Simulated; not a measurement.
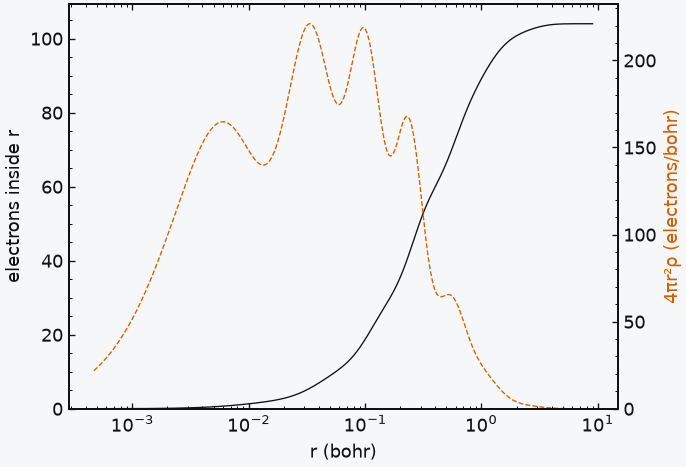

System: Bh³⁺ (Z = 107, 104 electrons), configuration [Rn] 5f12 6d4 7p2 (high spin). The calculation used the in-house radial solver at this level: scalar-relativistic Kohn-Sham, SCAN, spin-polarised, spherical densities, finite nucleus.

The plot shows the number of electrons inside radius r (solid) and the radial density 4πr²ρ (dashed).

**What does the plot show?**

The count levels off at 104 electrons. Half of them lie within 0.309 bohr, 90 % within 1.21 bohr and 99 % within 2.97 bohr. The radial density has minima at 0.0134, 0.0597, 0.166 and 0.448 bohr, where the count stands at 1.8, 10.6, 30.3 and 63.1; these part the shells that the density resolves.

Run time: the run behind this took 0.31 s of wall time on one thread (processor not recorded).
